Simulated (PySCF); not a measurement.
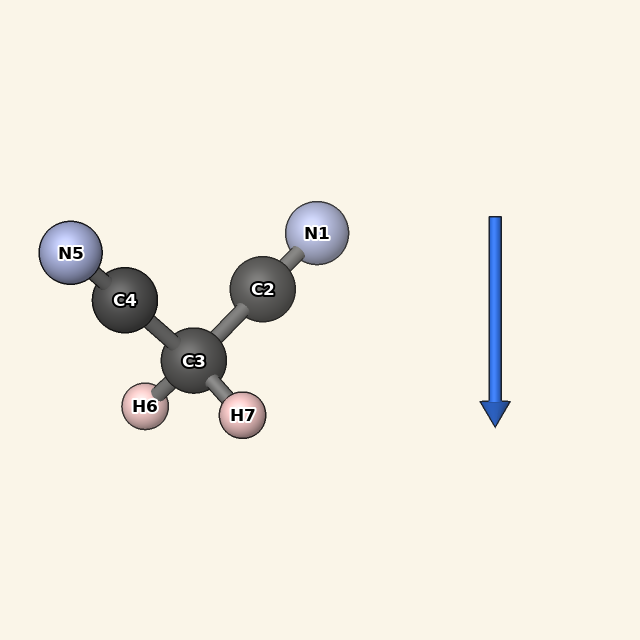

The arrow beside the molecule shows the direction of the dipole moment, from the negative to the positive end (its length means nothing). Computed geometry: GFN2-xTB optimisation. No frequency run is at hand to confirm it as a minimum. Properties computed with PBE0/pcSseg-1, gas phase (PySCF 2.14.0).

### How large is the dipole moment?

4.00 D; it points from the side of N1, N5 to the side of H6, H7 (the outermost atoms at the two ends).

Run time: the PBE0/pcSseg-1 NMR shielding run behind this (7 atoms in its input) needed 8 s on one thread of Intel Xeon at 2.3 GHz, with a peak memory of 0.44 GiB. The host was shared with other jobs.
